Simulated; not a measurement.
# Molecular dynamics of AlHBrClF₂ (part 1 of 3)

System: AlHBrClF₂.
Method: RKS B3LYP/def2-SVP.

It belongs to a series of runs on one base structure; here: dynamics from the highest image of the converged band.

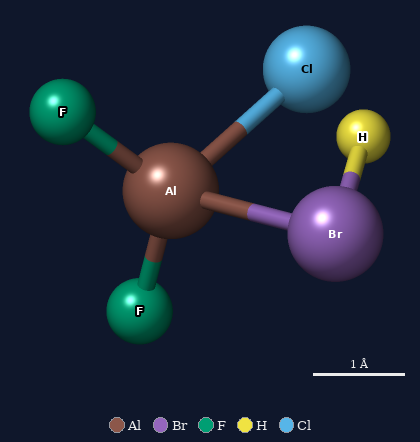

**Figure 1.** The structure as given in the input (ball-and-stick view, seen at a tilt). Sticks mark near contacts. Bond lengths as drawn: Al–Br 2.45 Å, Al–Cl 2.26 Å, Al–F 1.66 Å and Br–H 1.70 Å.

Input file
```yaml
crystal:
  periodic: [false, false, false]
  atoms:
    - { symbol: Al, position_ang: [-0.531287, -0.175431, -0.391752] }
    - { symbol: Br, position_ang: [1.667337, -1.025302, 0.28019] }
    - { symbol: F, position_ang: [-0.532501, 0.253144, -1.991856] }
    - { symbol: F, position_ang: [-1.741681, -1.102575, 0.255888] }
    - { symbol: H, position_ang: [1.166938, 0.468515, 0.911018] }
    - { symbol: Cl, position_ang: [-0.028805, 1.58165, 0.936411] }
basis:
  gaussian: { orbitals: def2-SVP }
hamiltonian:
  xc: b3lyp
md:
  timestep: 0.5
  n_steps: 200
  ensemble: nve
  temperature: 100.0
  initial_velocities: maxwell_boltzmann
  seed: 8761
```

Hardware: 2 threads of Intel Xeon (Granite Rapids), 16 GiB of memory available, shared host.

Command:
```bash
dft run input.yaml --threads 2 --pin off --max-ram 3072MiB --backend cpu --events-out ev --progress --plain --runs-dir out
```

Output
```
Engine: dft, x86_64-unknown-linux-gnu
Functional definition: B3LYP
  parameter a0 = 0.2
  parameter ax = 0.72
  parameter ac = 0.81
  exchange = (1 - a0 - ax)*slater_x + ax*b88_x + a0*exact_x
  correlation = (1 - ac)*vwn_rpa_c + ac*lyp_c
994 factors; integrals over basis functions are off by at most 3.8e-4 eV
mean field evaluation 1: about -94600.7297 eV, gradient 5.0e1 eV
mean field evaluation 2: about -94591.8535 eV, gradient 9.2e1 eV
mean field evaluation 4: about -94604.7578 eV, gradient 1.3e0 eV
mean field evaluation 8: about -94604.7731 eV, gradient 1.8e-2 eV
mean field -94604.77305315 eV, -3476.6612842850 hartree, gradient 2.8e-5 eV, S^2 0.000000; 0 other end points of the search recorded, 0 dependent functions left out
the calculation of the forces begins
reference -94604.77329709 eV, -3476.6612932496 hartree; 42, 42 occupied and 59, 59 virtual orbitals, 994 factors
md step     0: t =     0.00 fs  T =   100.0 K  F+E_penalty+E_count = -94604.77305315 eV  E_kin = 0.051704 eV  conserved = -94604.72134915 eV  (25 SCF iters)
these checks for a lower state are left out or cut short: starts, cluster_reference, orbital_swaps, neighbouring_geometries, increment
994 factors; integrals over basis functions are off by at most 3.8e-4 eV
mean field evaluation 16: about -94604.7723 eV, gradient 4.8e-1 eV
mean field -94604.77287924 eV, -3476.6612778938 hartree, gradient 7.6e-6 eV, S^2 0.000000; 0 other end points of the search recorded, 0 dependent functions left out
the calculation of the forces begins
reference -94604.77312312 eV, -3476.6612868563 hartree; 42, 42 occupied and 59, 59 virtual orbitals, 994 factors
md step     1: t =     0.50 fs  T =    99.7 K  F+E_penalty+E_count = -94604.77287924 eV  E_kin = 0.051530 eV  conserved = -94604.72134923 eV  (25 SCF iters)
[... from here on the SCF iterations and repeated set-up lines of each step are left out, up to the last step ...]
md step     2: t =     1.00 fs  T =    98.3 K  F+E_penalty+E_count = -94604.77216311 eV  E_kin = 0.050815 eV  conserved = -94604.72134784 eV  (25 SCF iters)
md step     3: t =     1.50 fs  T =    95.9 K  F+E_penalty+E_count = -94604.77092971 eV  E_kin = 0.049585 eV  conserved = -94604.72134505 eV  (25 SCF iters)
md step     4: t =     2.00 fs  T =    92.6 K  F+E_penalty+E_count = -94604.76922630 eV  E_kin = 0.047885 eV  conserved = -94604.72134096 eV  (25 SCF iters)
md step     5: t =     2.50 fs  T =    88.6 K  F+E_penalty+E_count = -94604.76712058 eV  E_kin = 0.045785 eV  conserved = -94604.72133548 eV  (25 SCF iters)
md step     6: t =     3.00 fs  T =    83.9 K  F+E_penalty+E_count = -94604.76469905 eV  E_kin = 0.043370 eV  conserved = -94604.72132936 eV  (25 SCF iters)
md step     7: t =     3.50 fs  T =    78.8 K  F+E_penalty+E_count = -94604.76206204 eV  E_kin = 0.040740 eV  conserved = -94604.72132251 eV  (25 SCF iters)
md step     8: t =     4.00 fs  T =    73.5 K  F+E_penalty+E_count = -94604.75932062 eV  E_kin = 0.038006 eV  conserved = -94604.72131504 eV  (24 SCF iters)
md step     9: t =     4.50 fs  T =    68.2 K  F+E_penalty+E_count = -94604.75659249 eV  E_kin = 0.035285 eV  conserved = -94604.72130771 eV  (23 SCF iters)
md step    10: t =     5.00 fs  T =    63.2 K  F+E_penalty+E_count = -94604.75399562 eV  E_kin = 0.032695 eV  conserved = -94604.72130066 eV  (24 SCF iters)
md step    11: t =     5.50 fs  T =    58.7 K  F+E_penalty+E_count = -94604.75164362 eV  E_kin = 0.030349 eV  conserved = -94604.72129414 eV  (24 SCF iters)
md step    12: t =     6.00 fs  T =    54.8 K  F+E_penalty+E_count = -94604.74964046 eV  E_kin = 0.028352 eV  conserved = -94604.72128860 eV  (23 SCF iters)
md step    13: t =     6.50 fs  T =    51.8 K  F+E_penalty+E_count = -94604.74807500 eV  E_kin = 0.026791 eV  conserved = -94604.72128426 eV  (24 SCF iters)
md step    14: t =     7.00 fs  T =    49.8 K  F+E_penalty+E_count = -94604.74701658 eV  E_kin = 0.025735 eV  conserved = -94604.72128138 eV  (24 SCF iters)
md step    15: t =     7.50 fs  T =    48.8 K  F+E_penalty+E_count = -94604.74651115 eV  E_kin = 0.025231 eV  conserved = -94604.72128012 eV  (24 SCF iters)
md step    16: t =     8.00 fs  T =    48.9 K  F+E_penalty+E_count = -94604.74657855 eV  E_kin = 0.025298 eV  conserved = -94604.72128058 eV  (24 SCF iters)
md step    17: t =     8.50 fs  T =    50.1 K  F+E_penalty+E_count = -94604.74721121 eV  E_kin = 0.025928 eV  conserved = -94604.72128274 eV  (24 SCF iters)
md step    18: t =     9.00 fs  T =    52.4 K  F+E_penalty+E_count = -94604.74837433 eV  E_kin = 0.027088 eV  conserved = -94604.72128646 eV  (24 SCF iters)
md step    19: t =     9.50 fs  T =    55.5 K  F+E_penalty+E_count = -94604.75000787 eV  E_kin = 0.028716 eV  conserved = -94604.72129158 eV  (24 SCF iters)
md step    20: t =    10.00 fs  T =    59.4 K  F+E_penalty+E_count = -94604.75202993 eV  E_kin = 0.030732 eV  conserved = -94604.72129776 eV  (28 SCF iters)
md step    21: t =    10.50 fs  T =    63.9 K  F+E_penalty+E_count = -94604.75434188 eV  E_kin = 0.033037 eV  conserved = -94604.72130463 eV  (24 SCF iters)
md step    22: t =    11.00 fs  T =    68.7 K  F+E_penalty+E_count = -94604.75683450 eV  E_kin = 0.035523 eV  conserved = -94604.72131170 eV  (24 SCF iters)
md step    23: t =    11.50 fs  T =    73.6 K  F+E_penalty+E_count = -94604.75939515 eV  E_kin = 0.038077 eV  conserved = -94604.72131854 eV  (24 SCF iters)
md step    24: t =    12.00 fs  T =    78.5 K  F+E_penalty+E_count = -94604.76191511 eV  E_kin = 0.040590 eV  conserved = -94604.72132467 eV  (24 SCF iters)
md step    25: t =    12.50 fs  T =    83.1 K  F+E_penalty+E_count = -94604.76429688 eV  E_kin = 0.042967 eV  conserved = -94604.72132968 eV  (23 SCF iters)
md step    26: t =    13.00 fs  T =    87.3 K  F+E_penalty+E_count = -94604.76646086 eV  E_kin = 0.045128 eV  conserved = -94604.72133321 eV  (24 SCF iters)
md step    27: t =    13.50 fs  T =    90.9 K  F+E_penalty+E_count = -94604.76835092 eV  E_kin = 0.047016 eV  conserved = -94604.72133501 eV  (23 SCF iters)
md step    28: t =    14.00 fs  T =    94.0 K  F+E_penalty+E_count = -94604.76993853 eV  E_kin = 0.048604 eV  conserved = -94604.72133490 eV  (24 SCF iters)
md step    29: t =    14.50 fs  T =    96.5 K  F+E_penalty+E_count = -94604.77122532 eV  E_kin = 0.049892 eV  conserved = -94604.72133286 eV  (23 SCF iters)
md step    30: t =    15.00 fs  T =    98.5 K  F+E_penalty+E_count = -94604.77224356 eV  E_kin = 0.050915 eV  conserved = -94604.72132897 eV  (24 SCF iters)
md step    31: t =    15.50 fs  T =   100.1 K  F+E_penalty+E_count = -94604.77305492 eV  E_kin = 0.051732 eV  conserved = -94604.72132342 eV  (24 SCF iters)
md step    32: t =    16.00 fs  T =   101.4 K  F+E_penalty+E_count = -94604.77374719 eV  E_kin = 0.052431 eV  conserved = -94604.72131653 eV  (25 SCF iters)
md step    33: t =    16.50 fs  T =   102.7 K  F+E_penalty+E_count = -94604.77442919 eV  E_kin = 0.053120 eV  conserved = -94604.72130873 eV  (25 SCF iters)
md step    34: t =    17.00 fs  T =   104.3 K  F+E_penalty+E_count = -94604.77522397 eV  E_kin = 0.053923 eV  conserved = -94604.72130055 eV  (25 SCF iters)
md step    35: t =    17.50 fs  T =   106.3 K  F+E_penalty+E_count = -94604.77626052 eV  E_kin = 0.054968 eV  conserved = -94604.72129260 eV  (25 SCF iters)
md step    36: t =    18.00 fs  T =   109.0 K  F+E_penalty+E_count = -94604.77766382 eV  E_kin = 0.056379 eV  conserved = -94604.72128529 eV  (24 SCF iters)
md step    37: t =    18.50 fs  T =   112.7 K  F+E_penalty+E_count = -94604.77954520 eV  E_kin = 0.058265 eV  conserved = -94604.72127991 eV  (25 SCF iters)
md step    38: t =    19.00 fs  T =   117.4 K  F+E_penalty+E_count = -94604.78198895 eV  E_kin = 0.060712 eV  conserved = -94604.72127664 eV  (25 SCF iters)
md step    39: t =    19.50 fs  T =   123.3 K  F+E_penalty+E_count = -94604.78504306 eV  E_kin = 0.063766 eV  conserved = -94604.72127685 eV  (25 SCF iters)
md step    40: t =    20.00 fs  T =   130.4 K  F+E_penalty+E_count = -94604.78870602 eV  E_kin = 0.067425 eV  conserved = -94604.72128092 eV  (25 SCF iters)
md step    41: t =    20.50 fs  T =   138.5 K  F+E_penalty+E_count = -94604.79291830 eV  E_kin = 0.071629 eV  conserved = -94604.72128931 eV  (24 SCF iters)
md step    42: t =    21.00 fs  T =   147.5 K  F+E_penalty+E_count = -94604.79755591 eV  E_kin = 0.076254 eV  conserved = -94604.72130218 eV  (25 SCF iters)
md step    43: t =    21.50 fs  T =   156.9 K  F+E_penalty+E_count = -94604.80242913 eV  E_kin = 0.081110 eV  conserved = -94604.72131898 eV  (28 SCF iters)
md step    44: t =    22.00 fs  T =   166.2 K  F+E_penalty+E_count = -94604.80729041 eV  E_kin = 0.085951 eV  conserved = -94604.72133902 eV  (30 SCF iters)
md step    45: t =    22.50 fs  T =   175.0 K  F+E_penalty+E_count = -94604.81185120 eV  E_kin = 0.090491 eV  conserved = -94604.72136021 eV  (29 SCF iters)
md step    46: t =    23.00 fs  T =   182.6 K  F+E_penalty+E_count = -94604.81581367 eV  E_kin = 0.094434 eV  conserved = -94604.72137962 eV  (30 SCF iters)
md step    47: t =    23.50 fs  T =   188.6 K  F+E_penalty+E_count = -94604.81891525 eV  E_kin = 0.097522 eV  conserved = -94604.72139370 eV  (30 SCF iters)
md step    48: t =    24.00 fs  T =   192.6 K  F+E_penalty+E_count = -94604.82098321 eV  E_kin = 0.099585 eV  conserved = -94604.72139856 eV  (30 SCF iters)
md step    49: t =    24.50 fs  T =   194.6 K  F+E_penalty+E_count = -94604.82199139 eV  E_kin = 0.100600 eV  conserved = -94604.72139115 eV  (29 SCF iters)
md step    50: t =    25.00 fs  T =   194.8 K  F+E_penalty+E_count = -94604.82210399 eV  E_kin = 0.100734 eV  conserved = -94604.72137025 eV  (30 SCF iters)
md step    51: t =    25.50 fs  T =   194.1 K  F+E_penalty+E_count = -94604.82168906 eV  E_kin = 0.100351 eV  conserved = -94604.72133776 eV  (30 SCF iters)
md step    52: t =    26.00 fs  T =   193.4 K  F+E_penalty+E_count = -94604.82128482 eV  E_kin = 0.099986 eV  conserved = -94604.72129915 eV  (30 SCF iters)
md step    53: t =    26.50 fs  T =   193.9 K  F+E_penalty+E_count = -94604.82151232 eV  E_kin = 0.100249 eV  conserved = -94604.72126287 eV  (24 SCF iters)
md step    54: t =    27.00 fs  T =   196.7 K  F+E_penalty+E_count = -94604.82294506 eV  E_kin = 0.101707 eV  conserved = -94604.72123831 eV  (25 SCF iters)
md step    55: t =    27.50 fs  T =   202.6 K  F+E_penalty+E_count = -94604.82596635 eV  E_kin = 0.104733 eV  conserved = -94604.72123307 eV  (24 SCF iters)
md step    56: t =    28.00 fs  T =   211.6 K  F+E_penalty+E_count = -94604.83065658 eV  E_kin = 0.109407 eV  conserved = -94604.72124986 eV  (24 SCF iters)
md step    57: t =    28.50 fs  T =   223.3 K  F+E_penalty+E_count = -94604.83675154 eV  E_kin = 0.115466 eV  conserved = -94604.72128580 eV  (24 SCF iters)
md step    58: t =    29.00 fs  T =   236.6 K  F+E_penalty+E_count = -94604.84368857 eV  E_kin = 0.122355 eV  conserved = -94604.72133311 eV  (25 SCF iters)
md step    59: t =    29.50 fs  T =   250.2 K  F+E_penalty+E_count = -94604.85072917 eV  E_kin = 0.129348 eV  conserved = -94604.72138119 eV  (25 SCF iters)
md step    60: t =    30.00 fs  T =   262.5 K  F+E_penalty+E_count = -94604.85712217 eV  E_kin = 0.135702 eV  conserved = -94604.72142003 eV  (25 SCF iters)
md step    61: t =    30.50 fs  T =   272.4 K  F+E_penalty+E_count = -94604.86225951 eV  E_kin = 0.140817 eV  conserved = -94604.72144240 eV  (25 SCF iters)
md step    62: t =    31.00 fs  T =   279.2 K  F+E_penalty+E_count = -94604.86578805 eV  E_kin = 0.144343 eV  conserved = -94604.72144555 eV  (30 SCF iters)
md step    63: t =    31.50 fs  T =   282.8 K  F+E_penalty+E_count = -94604.86765665 eV  E_kin = 0.146226 eV  conserved = -94604.72143062 eV  (25 SCF iters)
md step    64: t =    32.00 fs  T =   283.7 K  F+E_penalty+E_count = -94604.86810126 eV  E_kin = 0.146700 eV  conserved = -94604.72140145 eV  (28 SCF iters)
md step    65: t =    32.50 fs  T =   282.8 K  F+E_penalty+E_count = -94604.86758360 eV  E_kin = 0.146220 eV  conserved = -94604.72136390 eV  (25 SCF iters)
md step    66: t =    33.00 fs  T =   281.2 K  F+E_penalty+E_count = -94604.86670140 eV  E_kin = 0.145378 eV  conserved = -94604.72132384 eV  (25 SCF iters)
md step    67: t =    33.50 fs  T =   280.1 K  F+E_penalty+E_count = -94604.86609183 eV  E_kin = 0.144804 eV  conserved = -94604.72128741 eV  (25 SCF iters)
md step    68: t =    34.00 fs  T =   280.6 K  F+E_penalty+E_count = -94604.86633750 eV  E_kin = 0.145078 eV  conserved = -94604.72125938 eV  (25 SCF iters)
md step    69: t =    34.50 fs  T =   283.6 K  F+E_penalty+E_count = -94604.86788709 eV  E_kin = 0.146643 eV  conserved = -94604.72124364 eV  (24 SCF iters)
md step    70: t =    35.00 fs  T =   289.6 K  F+E_penalty+E_count = -94604.87099245 eV  E_kin = 0.149750 eV  conserved = -94604.72124290 eV  (25 SCF iters)
md step    71: t =    35.50 fs  T =   298.6 K  F+E_penalty+E_count = -94604.87566613 eV  E_kin = 0.154408 eV  conserved = -94604.72125839 eV  (25 SCF iters)
md step    72: t =    36.00 fs  T =   310.2 K  F+E_penalty+E_count = -94604.88166322 eV  E_kin = 0.160374 eV  conserved = -94604.72128965 eV  (24 SCF iters)
md step    73: t =    36.50 fs  T =   323.3 K  F+E_penalty+E_count = -94604.88849246 eV  E_kin = 0.167159 eV  conserved = -94604.72133393 eV  (24 SCF iters)
md step    74: t =    37.00 fs  T =   336.7 K  F+E_penalty+E_count = -94604.89546359 eV  E_kin = 0.174078 eV  conserved = -94604.72138586 eV  (30 SCF iters)
md step    75: t =    37.50 fs  T =   348.8 K  F+E_penalty+E_count = -94604.90177681 eV  E_kin = 0.180339 eV  conserved = -94604.72143744 eV  (30 SCF iters)
md step    76: t =    38.00 fs  T =   358.1 K  F+E_penalty+E_count = -94604.90665393 eV  E_kin = 0.185176 eV  conserved = -94604.72147784 eV  (30 SCF iters)
md step    77: t =    38.50 fs  T =   363.6 K  F+E_penalty+E_count = -94604.90950326 eV  E_kin = 0.188007 eV  conserved = -94604.72149630 eV  (30 SCF iters)
md step    78: t =    39.00 fs  T =   364.8 K  F+E_penalty+E_count = -94604.91009224 eV  E_kin = 0.188602 eV  conserved = -94604.72149047 eV  (30 SCF iters)
md step    79: t =    39.50 fs  T =   362.1 K  F+E_penalty+E_count = -94604.90864678 eV  E_kin = 0.187201 eV  conserved = -94604.72144585 eV  (29 SCF iters)
md step    80: t =    40.00 fs  T =   356.9 K  F+E_penalty+E_count = -94604.90591211 eV  E_kin = 0.184536 eV  conserved = -94604.72137610 eV  (29 SCF iters)
md step    81: t =    40.50 fs  T =   351.4 K  F+E_penalty+E_count = -94604.90300674 eV  E_kin = 0.181709 eV  conserved = -94604.72129797 eV  (30 SCF iters)
md step    82: t =    41.00 fs  T =   348.0 K  F+E_penalty+E_count = -94604.90116326 eV  E_kin = 0.179929 eV  conserved = -94604.72123412 eV  (24 SCF iters)
md step    83: t =    41.50 fs  T =   348.5 K  F+E_penalty+E_count = -94604.90137950 eV  E_kin = 0.180174 eV  conserved = -94604.72120518 eV  (23 SCF iters)
md step    84: t =    42.00 fs  T =   353.7 K  F+E_penalty+E_count = -94604.90410463 eV  E_kin = 0.182883 eV  conserved = -94604.72122163 eV  (23 SCF iters)
md step    85: t =    42.50 fs  T =   363.2 K  F+E_penalty+E_count = -94604.90908294 eV  E_kin = 0.187804 eV  conserved = -94604.72127886 eV  (23 SCF iters)
md step    86: t =    43.00 fs  T =   375.3 K  F+E_penalty+E_count = -94604.91542479 eV  E_kin = 0.194066 eV  conserved = -94604.72135915 eV  (28 SCF iters)
md step    87: t =    43.50 fs  T =   387.7 K  F+E_penalty+E_count = -94604.92187740 eV  E_kin = 0.200439 eV  conserved = -94604.72143882 eV  (30 SCF iters)
md step    88: t =    44.00 fs  T =   397.8 K  F+E_penalty+E_count = -94604.92718919 eV  E_kin = 0.205692 eV  conserved = -94604.72149674 eV  (29 SCF iters)
md step    89: t =    44.50 fs  T =   404.1 K  F+E_penalty+E_count = -94604.93043831 eV  E_kin = 0.208918 eV  conserved = -94604.72152075 eV  (29 SCF iters)
md step    90: t =    45.00 fs  T =   405.6 K  F+E_penalty+E_count = -94604.93122924 eV  E_kin = 0.209721 eV  conserved = -94604.72150849 eV  (30 SCF iters)
```

The B3LYP/def2-SVP dynamics run behind this (6 atoms in its input) took 4.6 min of wall time on 2 threads of Intel Xeon 6975P-C (Granite Rapids). The machine was shared, and the program was a development build.
